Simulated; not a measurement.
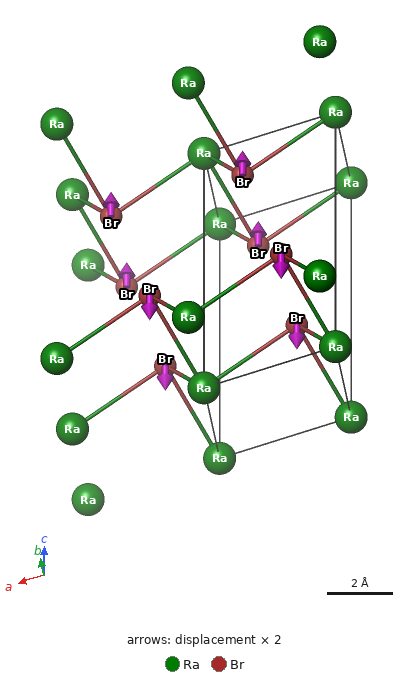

This is a relaxation of solid RaBr$_{2}$ (built on the CdI2 type) (coarse preliminary run). The starting structure is drawn; purple arrows show the displacements (the part carried along by the change of the cell is left out), 2 times their true length.

The picture is a ball-and-stick view of the cell of the calculation, repeated 2 × 2 × 1 with one cell outlined, seen from a free direction.

These are results of DFT PBE, scalar-relativistic, plane waves, PAW, not measurements.

The input:
```yaml
crystal:
  lattice:
    - [5.0298706133, 0.0, 0.0]
    - [-2.5149353067, 4.3559957289, 0.0]
    - [0.0, 0.0, 8.1142252347]
  atoms:
    - { symbol: Ra, position: [0.0, 0.0, 0.0] }
    - { symbol: Br, position: [0.3333333333, 0.6666666667, 0.252] }
    - { symbol: Br, position: [0.6666666667, 0.3333333333, 0.748] }
basis:
  ecutwfc: 600
  ecutrho_ratio: 5
kpoints:
  mp_grid: { grid: [6, 6, 4] }
hamiltonian:
  xc: pbe
scf:
  occupations: { method: gaussian, width: 0.05 }
output:
  forces: true
  stress: true
  eigenvalues: true
relax:
  f_tol: 0.04
  max_steps: 40
  cell: { stress_tol: 0.4, fix: [volume] }
```

> Atoms of which element are displaced furthest, and by how much?

Bromine: up to 0.43 Å, against 0.00 Å for radium.

> What did the optimiser do to the structure, and how much energy did it gain?

After 3 accepted moves (4 points after the start) the energy has fallen by 139 meV per atom. Largest force component: 0.91 eV/Å at the start, 0.0021 eV/Å at the end. The pressure goes from −2.16 to 0.12 GPa. At 1 point the geometry stayed and the basis and grid were re-selected for the new cell (energy shift of less than 0.05 meV per atom at most each time). The largest moves relative to the cell, 0.43 Å, are those of Br2 and Br3. Br3 goes along +c. Ra stays in place. The drawn cell changes at constant volume: a = b 5.030 → 5.078 Å (+1.0 %), c 8.114 → 7.961 Å (−1.9 %). Near-neighbour distances that change, for instance: Ra1–Br2 3.552 → 3.329 Å. Bond angles that change, for instance: Br2–Ra1–Br3 89.8° → 80.6°, Ra1–Br2–Ra1 90.2° → 99.4°, Br2–Ra1–Br2 90.2° → 99.4°. The space group stays P-3m1 (No. 164).

The PBE fixed-volume relaxation behind this (3 atoms in its input) took 32 s of wall time on 4 threads (processor not recorded). The program was a development build.
